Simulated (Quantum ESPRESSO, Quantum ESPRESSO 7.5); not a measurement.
**germanene, 1 layer: a series in the field along the normal**

Wanted: a table for germanene, 1 layer against the field along the normal, and what can be fitted to it.

Method: plane-wave DFT, PBE, PseudoDojo fully relativistic norm-conserving pseudopotentials (geometry by pw.x at PBE-D3(BJ), GBRV ultrasoft), in Quantum ESPRESSO 7.5.

## (1) Starting point

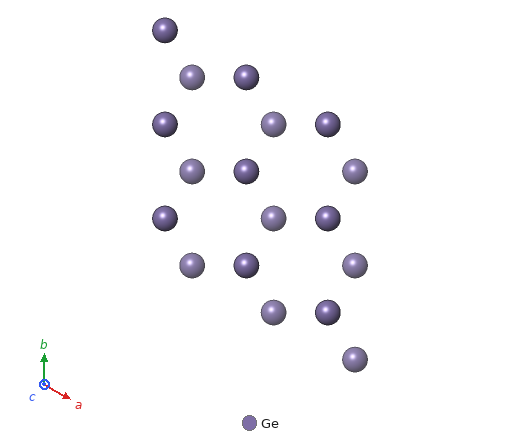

The cell as given, from above (germanium purple). 3×3×1 cells are drawn.

The cell holds 2 atoms: 2 Ge. Cell: a = 4.060 Å, b = 4.060 Å, c = 17.690 Å, α = 90.0°, β = 90.0°, γ = 120.0°. It derives from Ge. Vacuum lies along c.

Coordinates:

```cif
data_structure
_symmetry_space_group_name_H-M 'P 1'
_symmetry_Int_Tables_number 1
_cell_length_a 4.0600
_cell_length_b 4.0600
_cell_length_c 17.6900
_cell_angle_alpha 90.000
_cell_angle_beta 90.000
_cell_angle_gamma 120.000
_cell_volume 252.53
loop_
_atom_site_label
_atom_site_type_symbol
_atom_site_fract_x
_atom_site_fract_y
_atom_site_fract_z
_atom_site_occupancy
Ge1 Ge 0.66667 0.33333 0.48050 1
Ge2 Ge 0.33333 0.66667 0.51950 1
```

Set-up: Cell and atoms are relaxed without a field with a D3(BJ) correction and then held. Sawtooth field with dipole correction, 17 Å of vacuum in the starting cell, Fermi-Dirac smearing of 0.002 Ry; bands along a path at each field. Spin-orbit coupling with fully relativistic files.

Members -0.1, 0.2 and -0.2 took the same steps and show in the table alone.

## (2) Variable-cell relaxation of the reference

What the set-up leaves free in this member is relaxed.

Input file ref.relax.in:

```
&control
  prefix = 'ref.relax'
  outdir = './out'
  pseudo_dir = './pseudo'
  nstep = 80
  forc_conv_thr = 0.0004
  calculation = 'vc-relax'
  etot_conv_thr = 1e-06
/
&system
  ibrav = 0
  nat = 2
  ntyp = 1
  ecutwfc = 50
  ecutrho = 250
  vdw_corr = 'grimme-d3'
  dftd3_version = 4
  occupations = 'smearing'
  smearing = 'fd'
  degauss = 0.004
/
&electrons
  conv_thr = 1e-09
  mixing_beta = 0.4
  electron_maxstep = 120
  mixing_mode = 'plain'
/
&ions
/
&cell
  cell_dofree = '2Dxy'
  press_conv_thr = 0.3
/
ATOMIC_SPECIES
  Ge  72.6300  ge_pbe_v1.4.uspp.F.UPF
CELL_PARAMETERS angstrom
  4.06000000000000 0.00000000000000 0.00000000000000
  -2.03000000000000 3.51606313936482 0.00000000000000
  0.00000000000000 0.00000000000000 17.69000000000000
ATOMIC_POSITIONS crystal
  Ge  0.666666666700 0.333333333300 0.480497456190
  Ge  0.333333333300 0.666666666700 0.519502543810
K_POINTS automatic
  12 12 1 0 0 0
```

The run is started by

```
OMP_NUM_THREADS=1 mpirun -n 4 pw.x -nk 4 -in ref.relax.in > ref.relax.out
```

Output:

```text
Program PWSCF v.7.5 starts
[citation notice left out]

     Parallel version (MPI & OpenMP), running on       4 processor cores
     Number of MPI processes:                 4
     Threads/MPI process:                     1

     MPI processes distributed on     1 nodes
[...]
Current dimensions of program PWSCF are:
     Max number of different atomic species (ntypx) = 10
     Max number of k-points (npk) =  40000
     Max angular momentum in pseudopotentials (lmaxx) =  4
     Message from routine setup:
     using ibrav=0 with symmetry is DISCOURAGED, use correct ibrav instead

     K-points division:     npool     =       4
     Subspace diagonalization in iterative solution of the eigenvalue problem:
     a serial algorithm will be used

     G-vector sticks info
     --------------------
     sticks:   dense  smooth     PW     G-vecs:    dense   smooth      PW
     Sum        1027     817    241               113779    81307   12801

     Using Slab Decomposition

     bravais-lattice index     =            0
     lattice parameter (alat)  =       7.6723  a.u.
     unit-cell volume          =    1704.1473 (a.u.)^3
     number of atoms/cell      =            2
     number of atomic types    =            1
     number of electrons       =        28.00
     number of Kohn-Sham states=           18
     kinetic-energy cutoff     =      50.0000  Ry
     charge density cutoff     =     250.0000  Ry
     scf convergence threshold =      1.0E-09
     mixing beta               =       0.4000
     number of iterations used =            8  plain     mixing
     energy convergence thresh.=      1.0E-06
     force convergence thresh. =      4.0E-04
     press convergence thresh. =      3.0E-01
     Exchange-correlation=  SLA  PW   PBX  PBC
                           (   1   4   3   4   0   0   0)
     nstep                     =           80

     celldm(1)=   7.672288  celldm(2)=   0.000000  celldm(3)=   0.000000
     celldm(4)=   0.000000  celldm(5)=   0.000000  celldm(6)=   0.000000

     crystal axes: (cart. coord. in units of alat)
               a(1) = (   1.000000   0.000000   0.000000 )
               a(2) = (  -0.500000   0.866025   0.000000 )
               a(3) = (   0.000000   0.000000   4.357143 )

     reciprocal axes: (cart. coord. in units 2 pi/alat)
               b(1) = (  1.000000  0.577350 -0.000000 )
               b(2) = (  0.000000  1.154701  0.000000 )
               b(3) = (  0.000000 -0.000000  0.229508 )

     PseudoPot. # 1 for Ge read from file:
     ./pseudo/ge_pbe_v1.4.uspp.F.UPF
     Pseudo is Ultrasoft + core correction, Zval = 14.0
     Generated by new atomic code, or converted to UPF format
     Using radial grid of  873 points,  6 beta functions with:
                l(1) =   0
                l(2) =   0
                l(3) =   1
                l(4) =   1
                l(5) =   2
                l(6) =   2
     Q(r) pseudized with  8 coefficients,  rinner =    1.400   1.400   1.400
                                                       1.400   1.400

     atomic species   valence    mass     pseudopotential
     Ge               14.00    72.63000     Ge( 1.00)

     12 Sym. Ops., with inversion, found

   Cartesian axes

     site n.     atom                  positions (alat units)
         1        Ge     tau(   1) = (   0.5000000   0.2886751   2.0935961  )
         2        Ge     tau(   2) = (  -0.0000000   0.5773503   2.2635468  )

     --------------------------------------------
     DFT-D3 Dispersion Correction (3-body terms):
     --------------------------------------------
       Reference C6 values for interpolation:

         atom   Coordination number   C6
         Ge         0.000           727.09
         Ge         0.943           633.70
         Ge         1.945           573.31
         Ge         2.919           459.90
         Ge         3.897           360.58

       Values used:

         atom   Coordination number  R0_AB[au]  C6      C8
         Ge         2.934            3.649    459.41  42313.10
         Ge         2.934            3.649    459.41  42313.10

         Molecular C6 ( Ry / a.u.^6 ) =      1837.65

     number of k points=    19  Fermi-Dirac smearing, width (Ry)=  0.0040
                       cart. coord. in units 2pi/alat
        k(    1) = (   0.0000000   0.0000000   0.0000000), wk =   0.0138889
        k(    2) = (   0.0000000   0.0962250   0.0000000), wk =   0.0833333
        k(    3) = (   0.0000000   0.1924501   0.0000000), wk =   0.0833333
        k(    4) = (   0.0000000   0.2886751   0.0000000), wk =   0.0833333
        k(    5) = (   0.0000000   0.3849002   0.0000000), wk =   0.0833333
        k(    6) = (   0.0000000   0.4811252   0.0000000), wk =   0.0833333
        k(    7) = (   0.0000000  -0.5773503   0.0000000), wk =   0.0416667
        k(    8) = (   0.0833333   0.1443376   0.0000000), wk =   0.0833333
        k(    9) = (   0.0833333   0.2405626   0.0000000), wk =   0.1666667
        k(   10) = (   0.0833333   0.3367877   0.0000000), wk =   0.1666667
[...]
k(   19) = (   0.3333333   0.5773503   0.0000000), wk =   0.0277778

     Dense  grid:   113779 G-vectors     FFT dimensions: (  40,  40, 180)

     Smooth grid:    81307 G-vectors     FFT dimensions: (  36,  36, 160)

     Estimated max dynamical RAM per process >     179.62 MB

     Estimated total dynamical RAM >     635.15 MB

     Initial potential from superposition of free atoms

     starting charge      27.9983, renormalised to      28.0000

     negative rho (up, down):  2.239E-04 0.000E+00
     Starting wfcs are   18 randomized atomic wfcs

     total cpu time spent up to now is        1.2 secs

     per-process dynamical memory:    84.8 Mb

     Self-consistent Calculation

     iteration #  1     ecut=    50.00 Ry     beta= 0.40
     Davidson diagonalization with overlap
     ethr =  1.00E-02,  avg # of iterations =  3.9

     Threshold (ethr) on eigenvalues was too large:
     Diagonalizing with lowered threshold

     Davidson diagonalization with overlap
     ethr =  1.21E-04,  avg # of iterations =  3.6

     negative rho (up, down):  2.934E-04 0.000E+00

     total cpu time spent up to now is        4.6 secs

     total energy              =    -427.25448446 Ry
     estimated scf accuracy    <       0.03747319 Ry

     iteration #  2     ecut=    50.00 Ry     beta= 0.40
[...]
negative rho (up, down):  3.640E-04 0.000E+00

[...]
total energy              =    -427.25279310 Ry
     estimated scf accuracy    <       0.00917574 Ry

[...]
Self-consistent Calculation

     iteration #  1     ecut=    50.00 Ry     beta= 0.40
     Davidson diagonalization with overlap
     ethr =  1.00E-06,  avg # of iterations =  3.0

     Threshold (ethr) on eigenvalues was too large:
     Diagonalizing with lowered threshold

     Davidson diagonalization with overlap
     ethr =  1.96E-09,  avg # of iterations =  4.0

     negative rho (up, down):  4.191E-04 0.000E+00

     total cpu time spent up to now is       35.4 secs

     total energy              =    -427.25384041 Ry
     estimated scf accuracy    <       0.00000012 Ry

[...]
iteration #  4     ecut=    50.00 Ry     beta= 0.40
[...]
negative rho (up, down):  4.200E-04 0.000E+00

[...]
End of self-consistent calculation

[...]
the Fermi energy is    -2.1945 ev

!    total energy              =    -427.25384043 Ry
     estimated scf accuracy    <          5.0E-11 Ry
     smearing contrib. (-TS)   =      -0.00015589 Ry
     internal energy E=F+TS    =    -427.25368453 Ry

     The total energy is F=E-TS. E is the sum of the following terms:
     one-electron contribution =   -1115.62335409 Ry
     hartree contribution      =     573.14527139 Ry
     xc contribution           =    -116.44470863 Ry
     ewald contribution        =     231.69152934 Ry
     DFT-D3 Dispersion         =      -0.02242255 Ry

     convergence has been achieved in   4 iterations

     negative rho (up, down):  4.200E-04 0.000E+00

     Forces acting on atoms (cartesian axes, Ry/au):

     atom    1 type  1   force =     0.00000000    0.00000000    0.00153185
     atom    2 type  1   force =     0.00000000    0.00000000   -0.00153185

     Total force =     0.002166     Total SCF correction =     0.000024

     Computing stress (Cartesian axis) and pressure

     negative rho (up, down):  4.200E-04 0.000E+00
          total   stress  (Ry/bohr**3)                   (kbar)     P=       -2.38
  -0.00002304   0.00000000  -0.00000000           -3.39        0.00       -0.00
   0.00000000  -0.00002304  -0.00000000            0.00       -3.39       -0.00
   0.00000000   0.00000000  -0.00000249            0.00        0.00       -0.37

     Energy error            =      7.0E-05 Ry
     Gradient error          =      1.5E-03 Ry/Bohr
     Cell gradient error     =      3.4E+00 kbar

     number of scf cycles    =   3
     number of bfgs steps    =   2

     enthalpy           old  =    -427.2537699374 Ry
     enthalpy           new  =    -427.2538404257 Ry

     CASE: enthalpy          _new < enthalpy          _old

     new trust radius        =       0.0092392898 bohr
     new conv_thr            =            3.8E-11 Ry

     new unit-cell volume =   1695.48992 a.u.^3 (   251.24568 Ang^3 )
     density =      0.96006 g/cm^3

CELL_PARAMETERS (angstrom)
   4.049674089   0.000000000   0.000000000
  -2.024837044   3.507120638   0.000000000
   0.000000000   0.000000000  17.690000000

ATOMIC_POSITIONS (crystal)
Ge               0.6666666667        0.3333333333        0.4807516210
Ge               0.3333333333        0.6666666667        0.5192483790

[...]
NEW-OLD atomic charge density approx. for the potential
     New effective cutoffs (rho, wfc):  251.23   50.25

     negative rho (up, down):  4.175E-04 0.000E+00

     total cpu time spent up to now is       42.8 secs

     per-process dynamical memory:    89.4 Mb

[...]
!    total energy              =    -427.25392971 Ry
[...]
Total force =     0.001187     Total SCF correction =     0.000004
[...]
number of bfgs steps    =   3
[...]
new trust radius        =       0.0138589347 bohr
[...]
!    total energy              =    -427.25403256 Ry
[...]
Total force =     0.000125     Total SCF correction =     0.000029
[...]
number of bfgs steps    =   4
[...]
new trust radius        =       0.0207884020 bohr
[...]
!    total energy              =    -427.25412491 Ry
[...]
Total force =     0.001858     Total SCF correction =     0.000000
[...]
number of bfgs steps    =   5
[...]
new trust radius        =       0.0175800916 bohr
[...]
!    total energy              =    -427.25415505 Ry
[...]
Total force =     0.002835     Total SCF correction =     0.000021
[...]
number of bfgs steps    =   6
[...]
new trust radius        =       0.0039096375 bohr
[...]
!    total energy              =    -427.25416385 Ry
[...]
Total force =     0.002641     Total SCF correction =     0.000016
[...]
number of bfgs steps    =   7
[...]
new trust radius        =       0.0043006012 bohr
[...]
!    total energy              =    -427.25417830 Ry
[...]
Total force =     0.001853     Total SCF correction =     0.000018
[...]
number of bfgs steps    =   8
[...]
new trust radius        =       0.0064509019 bohr
[...]
!    total energy              =    -427.25418903 Ry
[...]
Total force =     0.000531     Total SCF correction =     0.000017
[...]
number of bfgs steps    =   9
[...]
new trust radius        =       0.0023643068 bohr
[...]
!    total energy              =    -427.25418995 Ry
[...]
Total force =     0.000042     Total SCF correction =     0.000002
[...]
Self-consistent Calculation

     iteration #  1     ecut=    50.00 Ry     beta= 0.40
     Davidson diagonalization with overlap
     ethr =  1.00E-06,  avg # of iterations = 14.1

     negative rho (up, down):  2.986E-04 0.000E+00

     total cpu time spent up to now is      161.3 secs

     total energy              =    -427.25478301 Ry
     estimated scf accuracy    <       0.04026581 Ry

[...]
iteration # 10     ecut=    50.00 Ry     beta= 0.40
[...]
negative rho (up, down):  4.276E-04 0.000E+00

[...]
End of self-consistent calculation

          k = 0.0000 0.0000 0.0000 ( 10053 PWs)   bands (ev):

   -26.6572 -26.6572 -26.6007 -26.6007 -26.5831 -26.5147 -26.4149 -26.4149
   -26.3855 -26.3855 -13.4763  -5.6856  -2.5915  -2.5915  -1.5420   0.1414
     1.7624   1.7624

          k = 0.0000 0.0972 0.0000 ( 10023 PWs)   bands (ev):

   -26.6606 -26.6605 -26.6020 -26.5961 -26.5792 -26.5114 -26.4235 -26.4232
   -26.3795 -26.3773 -13.3994  -5.7346  -3.4602  -2.7527  -0.6815   0.1792
     1.6631   2.0555

          k = 0.0000 0.1945 0.0000 ( 10015 PWs)   bands (ev):

   -26.6674 -26.6671 -26.6076 -26.5859 -26.5704 -26.5020 -26.4381 -26.4376
   -26.3711 -26.3634 -13.1705  -6.1154  -4.2445  -3.1227  -0.1000   0.2513
     1.9242   2.3353

          k = 0.0000 0.2917 0.0000 (  9987 PWs)   bands (ev):

   -26.6741 -26.6716 -26.6165 -26.5751 -26.5638 -26.4884 -26.4517 -26.4487
   -26.3666 -26.3505 -12.7962  -7.0590  -4.2925  -3.5263  -0.3447   0.2452
     2.2549   2.9343

          k = 0.0000 0.3889 0.0000 (  9989 PWs)   bands (ev):

   -26.6789 -26.6720 -26.6272 -26.5668 -26.5623 -26.4766 -26.4618 -26.4504
   -26.3669 -26.3404 -12.2956  -8.1528  -3.9667  -3.8593  -0.7768  -0.0183
     2.4547   3.3492

          k = 0.0000 0.4861 0.0000 (  9940 PWs)   bands (ev):

   -26.6816 -26.6686 -26.6377 -26.5638 -26.5622 -26.4729 -26.4676 -26.4420
   -26.3703 -26.3339 -11.7363  -9.1060  -4.0732  -3.5466  -1.2224  -0.3490
     2.9099   4.0084

[...]
k = 0
[key lines of the parts left out:]
total energy              =    -427.25415747 Ry
the Fermi energy is    -2.1532 ev
convergence has been achieved in   6 iterations
```

It took 3 min on 4 MPI ranks of Arm Neoverse V1, shared host; peak memory 0.8 GiB.

Step by step:

| step | energy less that of the first step (eV) | largest force (eV/Å) | volume (Å³) |
| --- | --- | --- | --- |
| 1 | 0.0000 | 0.0679 | 252.53 |
| 2 | -0.0010 | 0.0545 | 252.19 |
| 3 | -0.0019 | 0.0394 | 251.81 |
| 4 | -0.0032 | 0.0216 | 251.25 |
| 5 | -0.0046 | 0.0023 | 250.40 |
| 6 | -0.0058 | 0.0338 | 249.14 |
| 7 | -0.0062 | 0.0515 | 248.07 |
| 8 | -0.0063 | 0.0480 | 247.83 |
| 9 | -0.0065 | 0.0337 | 247.58 |
| 10 | -0.0067 | 0.0097 | 247.37 |
| 11 | -0.0067 | 0.0008 | 247.34 |
| 12 | -0.0063 | 0.0003 | 247.34 |

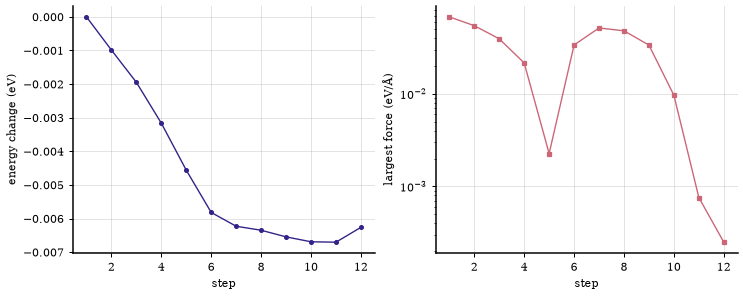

Energy and largest force along the relaxation.

```
cell as run  before  after  change
      a (Å)   4.060  4.018  -1.0 %
      b (Å)   4.060  4.018  -1.0 %
```

The relaxed structure:

```cif
data_structure
_symmetry_space_group_name_H-M 'P 1'
_symmetry_Int_Tables_number 1
_cell_length_a 4.0180
_cell_length_b 4.0180
_cell_length_c 17.6900
_cell_angle_alpha 90.000
_cell_angle_beta 90.000
_cell_angle_gamma 120.000
_cell_volume 247.34
loop_
_atom_site_label
_atom_site_type_symbol
_atom_site_fract_x
_atom_site_fract_y
_atom_site_fract_z
_atom_site_occupancy
Ge1 Ge 0.66667 0.33333 0.48063 1
Ge2 Ge 0.33333 0.66667 0.51937 1
```

 The last row is no step: it is a fresh SCF in the final cell with a new plane-wave basis, +0 meV from the row before.

Numbers from this step:

- free energy: -5813.0890 eV
- energy at zero smearing: -5813.0879 eV
- Fermi energy: -2.153 eV

(Continued in part 2 of 4.)

[Logs are printed without paths, hosts, clocks, repeated set-up lines and the standing remarks that a program may print on its own settings, such as how far it seeks lower states.]

[Hosts, paths, dates, database ids (printed as entryN), source tags and the programs' standing remarks are cut or masked in the printed files.]

[Maps of the electrostatic potential energy from the unnamed code leave out the sawtooth potential of an applied field or a dipole correction, so their vacuum need not be flat; planar profiles and work functions include it.]
